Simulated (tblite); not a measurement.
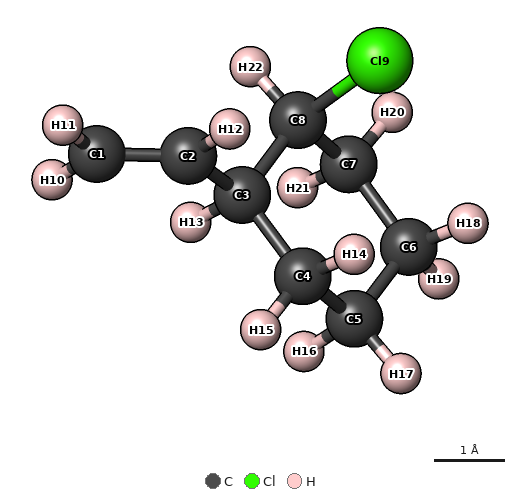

C₈H₁₃Cl, before the relaxation. A ball-and-stick model, seen from a free direction.

Method: tblite, GFN2-xTB geometry optimisation, gas phase.

```xyz
22

C    -3.1865    0.2707   -0.7178
C    -2.1927    0.1060    0.1395
C    -0.7171    0.0686   -0.2384
C    -0.0947   -1.2739    0.1172
C     1.3680   -1.3518   -0.3030
C     2.1849   -0.1850    0.2307
C     1.5548    1.1684   -0.1064
C     0.0924    1.2629    0.3364
Cl    0.0075    1.3470    2.1291
H    -3.0277    0.4072   -1.7757
H    -4.2281    0.2790   -0.3740
H    -2.4301   -0.0376    1.2052
H    -0.6766    0.1597   -1.3274
H    -0.1562   -1.4612    1.2037
H    -0.6498   -2.0883   -0.3559
H     1.4167   -1.3457   -1.3941
H     1.8096   -2.2937    0.0267
H     2.2968   -0.2947    1.3192
H     3.2014   -0.2212   -0.1799
H     2.1470    1.9739    0.3575
H     1.6060    1.3239   -1.1842
H    -0.3361    2.2053   -0.0292
```

### Where does the relaxation end?

Over 37 geometry steps the energy falls by 9.73 kJ/mol. The atom that moves furthest after the best rigid fit is Cl9 (0.12 Å). Largest moves by element: Cl 0.12 Å, H 0.11 Å, C 0.05 Å. Among the contacts that change: C2–C3 1.524 → 1.499 Å, C3–C8 1.553 → 1.532 Å, C1–H11 1.097 → 1.077 Å, C4–H14 1.104 → 1.091 Å. Among the angles between lasting bonds that change: C2–C3–H13 106.3° → 108.8°, H14–C4–H15 105.7° → 108.1°, C4–C3–C8 112.3° → 110.1°. The run took 0.52 s on 1 thread of Intel(R) Xeon(R) Processor @ 2.70GHz (shared host).

The structure at the end:

```xyz
22

C    -3.1647    0.2836   -0.6960
C    -2.1588    0.1146    0.1407
C    -0.7195    0.0559   -0.2742
C    -0.0813   -1.2758    0.1357
C     1.3690   -1.3407   -0.3333
C     2.1707   -0.1861    0.2598
C     1.5452    1.1535   -0.1200
C     0.0840    1.2252    0.3047
Cl   -0.0095    1.2353    2.0953
H    -3.0107    0.3955   -1.7574
H    -4.1868    0.3138   -0.3592
H    -2.3380    0.0045    1.2012
H    -0.6625    0.1529   -1.3650
H    -0.1201   -1.3716    1.2222
H    -0.6557   -2.0972   -0.2970
H     1.4034   -1.2856   -1.4246
H     1.8114   -2.2920   -0.0314
H     2.1883   -0.2778    1.3471
H     3.2013   -0.2198   -0.0981
H     2.1014    1.9728    0.3398
H     1.5863    1.2848   -1.2045
H    -0.3638    2.1738   -0.0065
```

The end point in the same view:

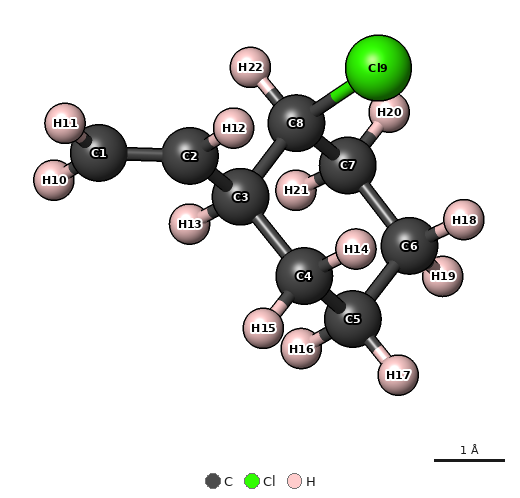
